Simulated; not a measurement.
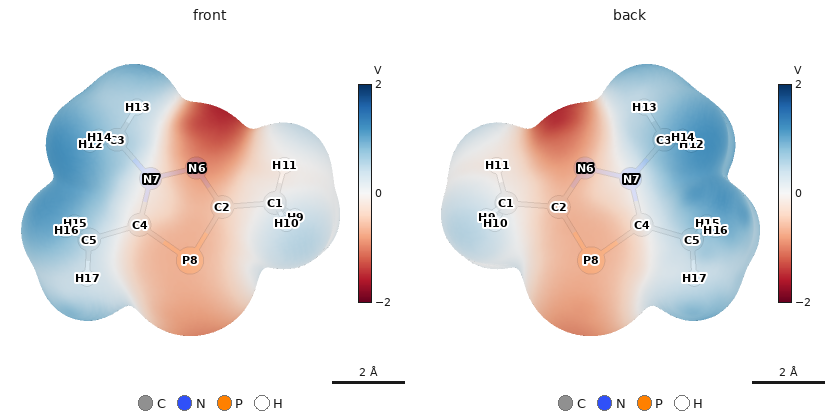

C5H9N2P (SMILES Cc1nn(C)c(C)p1). The molecular electrostatic potential painted on the density surface at 0.002 e/bohr³, seen from the front and from behind; the colour scale runs from red (negative) to blue (positive).

Geometry: PBE0-D3(BJ)/def2-SVP.

The calculation used an electronic-structure code, isolated molecule in a Gaussian basis; Kohn-Sham density functional theory, functional PBE0.

```yaml
atoms:
  - { symbol: C, position_ang: [-3.3249, -0.0918, 1.1950] }
  - { symbol: C, position_ang: [-1.9330, -0.1575, 0.6527] }
  - { symbol: C, position_ang: [1.2456, 1.3338, 0.8836] }
  - { symbol: C, position_ang: [0.2017, -0.5111, -0.4063] }
  - { symbol: C, position_ang: [1.4792, -0.8074, -1.1148] }
  - { symbol: N, position_ang: [-1.0350, 0.6937, 1.1025] }
  - { symbol: N, position_ang: [0.1397, 0.4845, 0.5066] }
  - { symbol: P, position_ang: [-1.3370, -1.2983, -0.5764] }
  - { symbol: H, position_ang: [-3.6152, -1.0402, 1.6729] }
  - { symbol: H, position_ang: [-4.0575, 0.1097, 0.3982] }
  - { symbol: H, position_ang: [-3.3911, 0.7111, 1.9421] }
  - { symbol: H, position_ang: [1.6238, 1.8973, 0.0174] }
  - { symbol: H, position_ang: [0.8726, 2.0339, 1.6383] }
  - { symbol: H, position_ang: [2.0702, 0.7424, 1.3095] }
  - { symbol: H, position_ang: [2.2804, -1.0924, -0.4123] }
  - { symbol: H, position_ang: [1.8396, 0.0617, -1.6902] }
  - { symbol: H, position_ang: [1.3394, -1.6387, -1.8173] }
```

Q: Which sites attract a positive test charge, and which a negative one?

A: A positive charge is drawn to the negative regions and a negative charge to the positive ones. The most negative region (about −1.5 V, or −35 kcal/mol for a unit charge) lies over N6, the most positive (about +1.2 V, or +28 kcal/mol for a unit charge) over H12 and H14. N6 is the likeliest acceptor of a hydrogen bond.

Q: What dipole moment does the calculation give?

A: Its dipole moment is 2.80 D.

The run behind this (17 atoms in its input) took 8.7 s of wall time on 4 threads of Arm Neoverse V1. Command: `dft run input.yaml --threads 4 --pin off --max-ram 7830MiB --events-out events.jsonl --progress --plain --runs-dir runs`. The host was shared, so the time is rough. The program was a development build.
